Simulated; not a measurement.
# Calculations on C2H4N

**1. Relaxation**

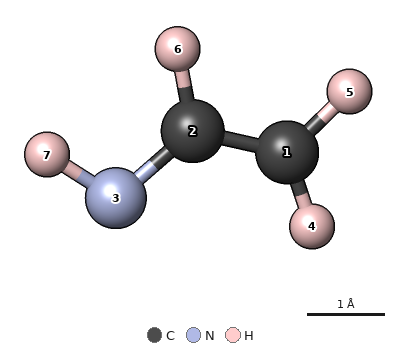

C2H4N (multiplicity 2), before the relaxation. Style: ball-and-stick. Shown at a tilt.

The run was meant to prepare an end point of a later path (torsion) calculation, from a guessed geometry; whether the relaxed structure still is that end point isn't judged here.

Computed with UKS PBE0/def2-SVP.

The input:
```yaml
crystal:
  periodic: [false, false, false]
  atoms:
    - { symbol: C, position_ang: [-0.8716, 0.2863, -0.3849] }
    - { symbol: C, position_ang: [0.2682, 0.0307, 0.1353] }
    - { symbol: "N", position_ang: [0.8146, -1.1747, 0.2372] }
    - { symbol: H, position_ang: [-1.467, -0.4495, -0.8042] }
    - { symbol: H, position_ang: [-1.2782, 1.343, -0.4513] }
    - { symbol: H, position_ang: [0.8135, 0.921, 0.5114] }
    - { symbol: H, position_ang: [1.7818, -1.0248, 0.7108] }
magnetization:
  spin_polarized: true
  initial_magnetization: 1
basis:
  gaussian: { orbitals: def2-SVP }
hamiltonian:
  xc: pbe0
relax:
  f_tol: 0.015
  max_steps: 40
```

Command:
```bash
dft run input.yaml --threads 1 --pin off --max-ram 2048MiB --backend cpu --events-out ev --progress --plain --runs-dir out
```

Q: Predict the outcome.

A: The largest move after the best rigid fit is that of H6, 0.093 Å. By element the largest moves are H 0.093 Å, C 0.091 Å, N 0.044 Å. Near-neighbour distances that change, for instance: C1–C2 1.279 → 1.402 Å, N3–H7 1.087 → 1.025 Å, C1–H4 1.035 → 1.093 Å, C1–H5 1.134 → 1.092 Å. Among the angles between lasting bonds that change: C1–C2–N3 125.4° → 121.1°, H4–C1–H5 115.6° → 119.4°, C2–N3–H7 105.9° → 109.6°. The energy falls by 13.0 kcal/mol in 6 geometry steps. Largest force component: 5.8 eV/Å at the start, 0.0079 eV/Å at the end. The run took 10 s on 1 thread of Intel(R) Xeon(R) 6975P-C (Granite Rapids), with other jobs on the host, peak memory 0.14 GiB.

The structure at the end:

```xyz
7

C    -0.9152    0.3217   -0.4133
C     0.3378    0.0798    0.1674
N     0.8266   -1.1324    0.2378
H    -1.4887   -0.5190   -0.8119
H    -1.3289    1.3301   -0.4753
H     0.8846    0.9579    0.5580
H     1.7451   -1.1061    0.6917
```

After the run, drawn alike:

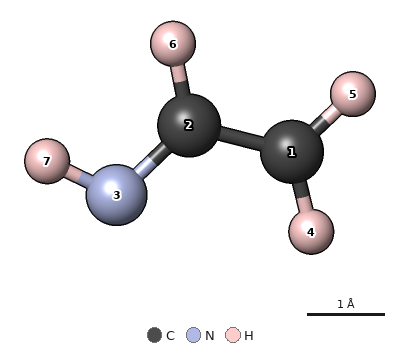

**2. Relaxation**

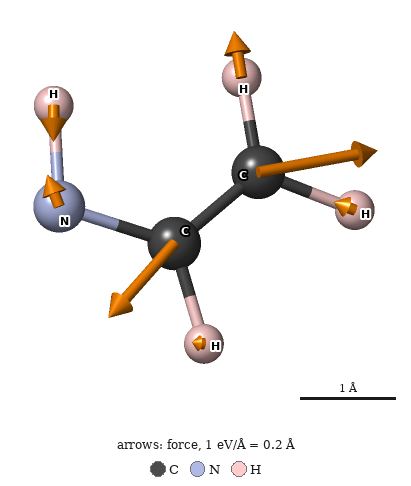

Starting geometry of C2H4N (multiplicity 2) with the computed forces as orange arrows. Style: ball-and-stick. Shown at a tilt.

The run was meant to prepare an end point of a later path (torsion) calculation, from a guessed geometry; whether the relaxed structure still is that end point isn't judged here.

Level of theory: UKS PBE0/def2-SVP. Set-up: collinear spin; force threshold 0.015 eV/Å; at most 40 steps.

> Is this structure relaxed? If not, where do the atoms go?

It isn't relaxed: the largest force vector, on a C atom, is 7.00 eV/Å. The final displacements follow the starting forces only in part (cosine between the two patterns 0.55). Over 6 accepted moves (7 points after the start) the energy falls by 54.3 kJ/mol. Largest force component: 5.2 eV/Å at the start, 0.0016 eV/Å at the end. The line search rejected the trial step at point 4 of the run, counted from 0. The largest move after the best rigid fit is that of an H atom, 0.12 Å. Largest moves by element: H 0.12 Å, C 0.10 Å, N 0.02 Å. Among the contacts that change: C–C 1.279 → 1.403 Å, C–H 1.035 → 1.095 Å, H–N 1.087 → 1.029 Å, C–H 1.134 → 1.093 Å. Among the angles between lasting bonds that change: N–C–H 120.0° → 116.0°, C–N–H 105.9° → 109.0°, C–C–H 114.6° → 117.1°.

**3. Path**

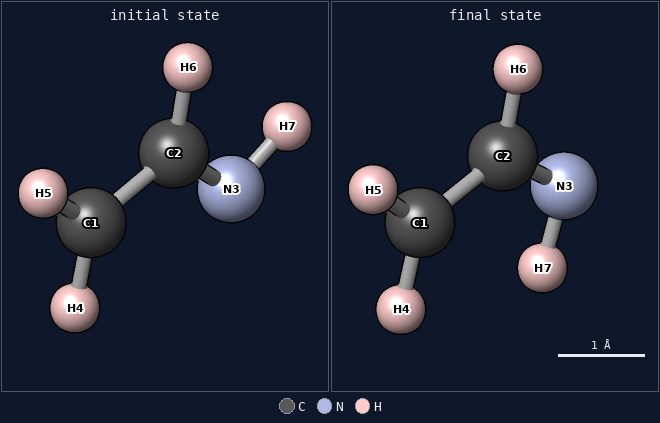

The two relaxed end points of a path for C2H4N (multiplicity 2). The picture is a ball-and-stick view, seen from a free direction.

Level of theory: UKS PBE0/def2-SVP.

Settings: 9 movable images; climbing image; force threshold 0.05 eV/Å; iteration limit 60.

Start:
```xyz
7

C    -0.9152    0.3218   -0.4132
C     0.3379    0.0797    0.1673
N     0.8263   -1.1326    0.2379
H    -1.4890   -0.5187   -0.8116
H    -1.3286    1.3304   -0.4753
H     0.8849    0.9578    0.5576
H     1.7450   -1.1064    0.6916
```

End:
```xyz
7

C    -0.7788    0.2495   -0.3564
C     0.4788    0.2829    0.2646
N     1.2630   -0.7362    0.5070
H    -1.2069   -0.6985   -0.6984
H    -1.3597    1.1612   -0.5141
H     0.8540    1.2680    0.5858
H     0.8109   -1.5950    0.1658
```

**Predict the minimum-energy path and its barrier.**

Forward barrier 72.4 kJ/mol, backward barrier 70.2 kJ/mol, with image 5 at the top; the reaction energy is +2.2 kJ/mol. The motion is a rotation about the C2–N3 bond by about 180°. No bond forms or breaks between the ends. Among the angles between lasting bonds that change up to the highest image: N3–C2–H6 122.1° → 112.8°, C1–C2–N3 121.1° → 127.7°. The band is converged.

Energies of the converged images:

```json
{"image": "0", "path (Å)": "0.00", "E (kJ/mol)": "0.0"}
{"image": "1", "path (Å)": "0.22", "E (kJ/mol)": "5.3"}
{"image": "2", "path (Å)": "0.44", "E (kJ/mol)": "22.8"}
{"image": "3", "path (Å)": "0.65", "E (kJ/mol)": "48.4"}
{"image": "4", "path (Å)": "0.87", "E (kJ/mol)": "67.3"}
{"image": "5", "path (Å)": "1.09", "E (kJ/mol)": "72.4"}
{"image": "6", "path (Å)": "1.31", "E (kJ/mol)": "67.2"}
{"image": "7", "path (Å)": "1.54", "E (kJ/mol)": "48.5"}
{"image": "8", "path (Å)": "1.76", "E (kJ/mol)": "21.7"}
{"image": "9", "path (Å)": "1.98", "E (kJ/mol)": "6.0"}
{"image": "10", "path (Å)": "2.21", "E (kJ/mol)": "2.2"}
```

The geometry at the top of the path:

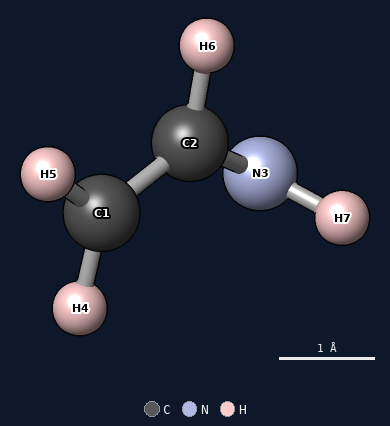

Cost: 92 s on 1 thread of Intel(R) Xeon(R) 6975P-C (Granite Rapids) (shared host), peak memory 0.15 GiB.
